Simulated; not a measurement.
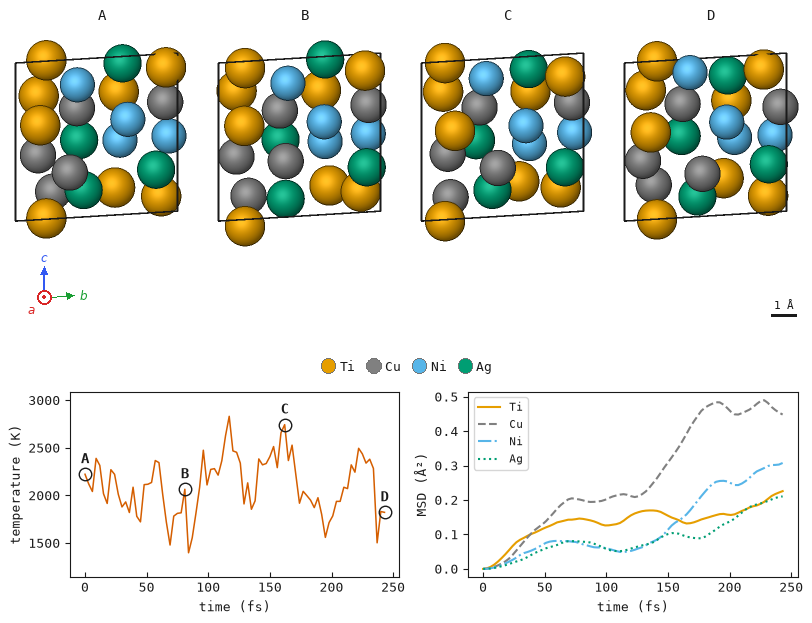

First-principles dynamics of an amorphous cell of composition Ti7Cu5Ni4Ag4 (20 atoms in the cell), 243 fs long. Frames (A at 0 fs, B at 81 fs, C at 162 fs, D at 243 fs) and the history of the run. The picture is a spheres-only view of the simulation cell, seen along the a axis.

Theory: DFT PBE, scalar-relativistic, plane waves, PAW. Settings: plane-wave cutoff 420 eV; k-point mesh 1 × 1 × 1; Fermi-Dirac smearing 0.202 eV; volume 0.96 times that of the reference cell; set temperature 2340 K; time step 3 fs.

### Describe the run.

In the second half of the run the atoms are, in the root-mean-square, this far from where they began (common drift taken out): Cu 0.63 Å, Ni 0.45 Å, Ti 0.41 Å, Ag 0.36 Å. Against the typical shortest distance between atoms in the first frame, about 2.4 Å these are large excursions, but over 243 fs one can't yet tell strong vibration from the start of diffusion. The mean temperature in the second half is 2140 K (standard deviation 295 K). The potential energy in the second half lies on average less than 0.05 meV per atom above the first frame. The mean pressure there is 11.5 GPa.

Limits of the set-up: the k-point mesh may be coarse for a cell with partly filled bands; the periodic images lie only 6.5 Å apart, so the values are limited by the cell's size.

Time and hardware: the PBE dynamics run behind this (20 atoms in its input) took 6.6 min (wall time) on 2 threads of Arm Neoverse V1, with a peak memory of 0.75 GiB. The command was `dft run input.yaml --threads 2 --pin off --max-ram 5120MiB --backend cpu --events-out ev --progress --plain --runs-dir out`. The host was shared with other jobs. The program was a development build.
